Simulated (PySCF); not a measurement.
C₃H₆ClPSi: NMR shielding calculation

System: C₃H₆ClPSi.
Method: GIAO CAM-B3LYP/pcSseg-1 NMR shielding, non-relativistic, gas phase (PySCF 2.14.0).

The geometry comes from this level: GFN2-xTB, coordinate held. Figures and captions count atoms from 1; the log counts them from 0 in places.

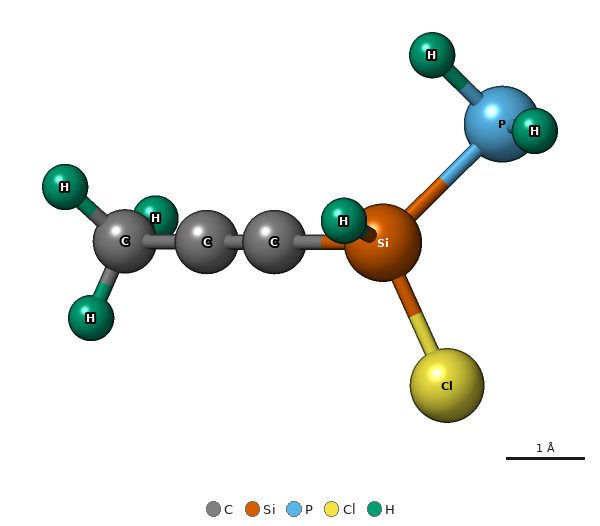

The structure (ball-and-stick view, seen at a tilt).

Input
```
{"job": {"kind": "nmr", "xc": "CAM-B3LYP", "basis": "pcSseg-1", "every": 1, "pop": false}, "charge": 0, "multiplicity": 1}
C     -2.623719    -1.137789    -0.098095
C     -1.234396    -0.749308    -0.075141
C     -0.072702    -0.426292    -0.042609
Si     1.687582     0.120337    -0.073317
P      1.746573     2.396378    -0.270745
Cl     2.635109    -0.741482    -1.649322
H     -2.729631    -2.119159    -0.559358
H     -3.199169    -0.412018    -0.672007
H     -3.015101    -1.178077     0.918022
H      2.357763    -0.344521     1.144822
H      3.037640     2.238617     0.223543
H      1.431782     2.343599     1.081698
```

The first line tells a small driver script what to run in PySCF; the rest is the geometry in Å.

Run as:
```bash
OMP_NUM_THREADS=1 python <driver script> task.json out
```

Output
```
coarse grid: 11856 points
cycle   1  E = -1208.7873722767  dE =  6.146e-01  |g| = 4.205e-01  |ddm| = 3.484e+00
cycle   2  E = -1208.8077678967  dE = -2.040e-02  |g| = 3.566e-01  |ddm| = 9.609e-01
cycle   3  E = -1208.8385767120  dE = -3.081e-02  |g| = 4.697e-02  |ddm| = 4.258e-01
cycle   4  E = -1208.8386838888  dE = -1.072e-04  |g| = 4.441e-02  |ddm| = 7.087e-02
cycle   5  E = -1208.8391634395  dE = -4.796e-04  |g| = 5.006e-03  |ddm| = 3.588e-02
cycle   6  E = -1208.8391703432  dE = -6.904e-06  |g| = 1.459e-03  |ddm| = 9.694e-03
final grid: 101456 points
cycle   7  E = -1208.8755767761  dE = -1.235e-05  |g| = 2.152e-03  |ddm| = 1.348e-02
cycle   8  E = -1208.8755767856  dE = -9.526e-09  |g| = 2.139e-03  |ddm| = 4.182e-03
cycle   9  E = -1208.8755777998  dE = -1.014e-06  |g| = 6.107e-04  |ddm| = 1.888e-03
cycle  10  E = -1208.8755778863  dE = -8.646e-08  |g| = 1.081e-04  |ddm| = 5.176e-04
cycle  11  E = -1208.8755778891  dE = -2.787e-09  |g| = 1.621e-05  |ddm| = 1.340e-04
cycle  12  E = -1208.8755778892  dE = -7.140e-11  |g| = 3.677e-06  |ddm| = 3.570e-05
```

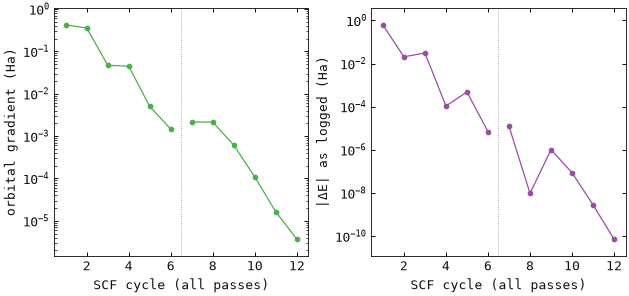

Convergence of the self-consistent field: orbital gradient and size of the energy change against the SCF cycle. The dotted line marks the change from a coarse to the final integration grid. The first 6 cycles use a coarse grid, the final grid takes over at cycle 7, and the field converges after 12 cycles in all.

```
converged SCF energy = -1208.8755778892

GIAO shielding tensors (ppm)
atom      isotropic    diamagn.    paramagn.     s11        s22        s33       span
  0 C      180.497     250.437     -69.940    172.740    172.874    195.877     23.137
  1 C       67.309     274.133    -206.824    -25.219    -23.890    251.035    276.254
  2 C       98.028     259.790    -161.763      6.137     13.382    274.564    268.426
  3 Si     355.495     880.159    -524.665    298.615    360.787    407.082    108.467
  4 P      624.010     966.424    -342.414    526.138    657.539    688.352    162.214
  5 Cl     934.003    1148.898    -214.895    876.394    929.654    995.960    119.566
  6 H       29.703      26.977       2.726     24.622     28.078     36.409     11.786
  7 H       29.730      28.643       1.087     24.608     28.312     36.270     11.662
  8 H       29.766      28.168       1.598     24.741     28.028     36.529     11.788
  9 H       26.119      29.783      -3.664     22.999     24.050     31.309      8.311
 10 H       31.051      28.338       2.713     25.954     28.490     38.708     12.753
 11 H       31.362      31.132       0.230     26.240     28.527     39.320     13.080
```

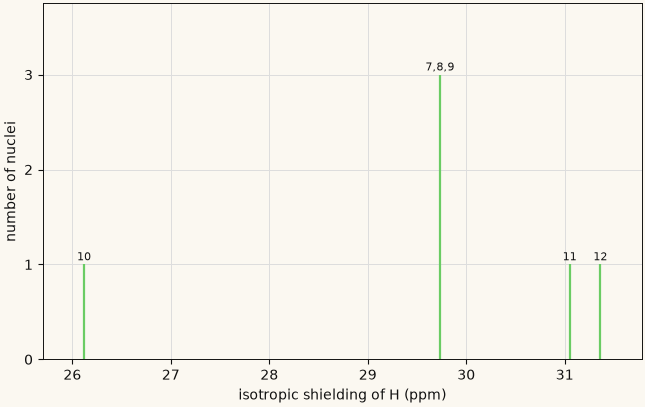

Isotropic shieldings of the hydrogen nuclei in this fixed geometry, labelled by atom number; shielding grows to the right, so chemical shift grows to the left. The least shielded is H10 (26.1 ppm), the most shielded H12 (31.4 ppm).

Results in brief

```json
{"quantity": "outcome", "value": "converged"}
{"quantity": "total energy", "value": "−1208.875578 hartree"}
{"quantity": "HOMO", "value": "−8.95 eV"}
{"quantity": "LUMO", "value": "0.78 eV"}
{"quantity": "dipole moment", "value": "2.55 D"}
{"quantity": "isotropic shielding, C", "value": "67.3 to 180.5 ppm"}
{"quantity": "isotropic shielding, Si", "value": "355.5 ppm"}
{"quantity": "isotropic shielding, P", "value": "624.0 ppm"}
{"quantity": "isotropic shielding, Cl", "value": "934.0 ppm"}
{"quantity": "isotropic shielding, H", "value": "26.1 to 31.4 ppm"}
{"quantity": "hardware", "value": "1 CPU thread, shared host"}
{"quantity": "wall time", "value": "46 s"}
{"quantity": "peak memory", "value": "0.76 GiB"}
```

Hardware used: one thread of AMD EPYC. The machine was shared with other jobs.
